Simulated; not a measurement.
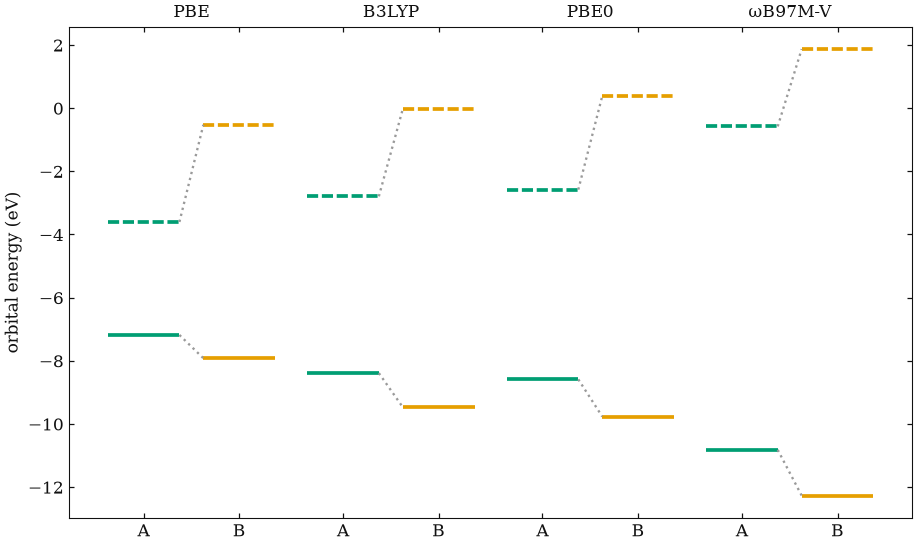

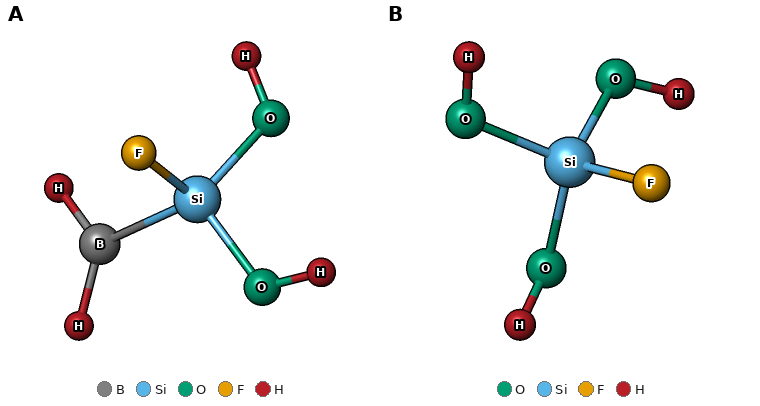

One change: A, BSiH₄O₂F (SMILES B[Si](O)(O)F), becomes B, SiH₃O₃F (SMILES O[Si](O)(O)F). BH₂ on Si is replaced by OH. HOMO (solid) and LUMO (dashed) computed in def2-TZVPP at PBE0-D4/def2-TZVP geometries, both minima by their frequencies, gas phase. Empty levels above zero depend strongly on the basis.

### What does the change do to HOMO and LUMO?

PBE: the HOMO falls by 0.74 eV, the LUMO rises by 3.08 eV, and the separation goes from 3.58 to 7.39 eV. B3LYP: the HOMO falls by 1.08 eV, the LUMO rises by 2.77 eV, and the separation goes from 5.60 to 9.44 eV. PBE0: the HOMO falls by 1.18 eV, the LUMO rises by 2.96 eV, and the separation goes from 6.01 to 10.15 eV. ωB97M-V: the HOMO falls by 1.45 eV, the LUMO rises by 2.45 eV, and the separation goes from 10.24 to 14.14 eV.

### Do the functionals agree on the effect?

They agree on the direction for both levels; the HOMO shift lies between −1.45 and −0.74 eV and the LUMO shift between 2.45 and 3.08 eV, while the separations themselves differ by up to 6.7 eV between functionals.
